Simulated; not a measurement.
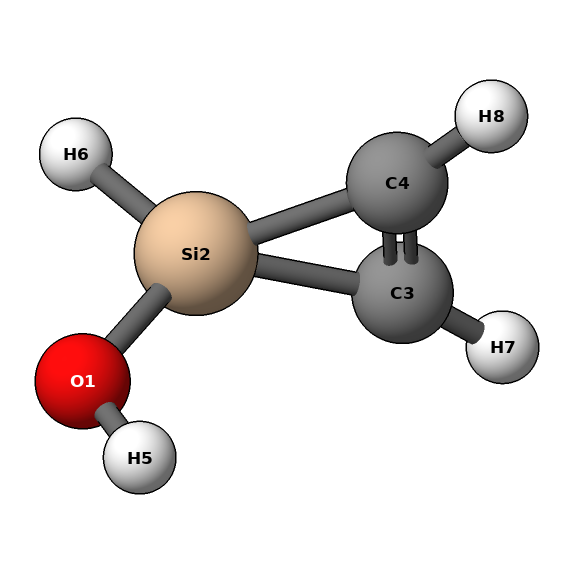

The questions are on Mulliken charges. The geometry was computed by an optimisation with PBE0-D4/def2-TZVP. No frequency run is at hand to confirm it as a minimum. Properties computed with RKS PBE0-D4/def2-TZVP.

> Which atom carries the highest charge (most positive or least negative)?

Si2 (0.44 e).

> And the lowest?

O1 (−0.52 e).

Give the Mulliken charges atom by atom.

```json
{"atom": "O1", "value (e)": "−0.52"}
{"atom": "Si2", "value (e)": "0.44"}
{"atom": "C3", "value (e)": "−0.24"}
{"atom": "C4", "value (e)": "−0.24"}
{"atom": "H5", "value (e)": "0.32"}
{"atom": "H6", "value (e)": "−0.02"}
{"atom": "H7", "value (e)": "0.14"}
{"atom": "H8", "value (e)": "0.14"}
```

Mulliken values depend strongly on the basis set and can even reverse the polarity of a bond.

The PBE0-D4/def2-TZVP relaxation behind this (8 atoms in its input) took 28 s (wall time) on 2 threads of Arm Neoverse V2. The host was shared, so the time is rough. The program was a development build.
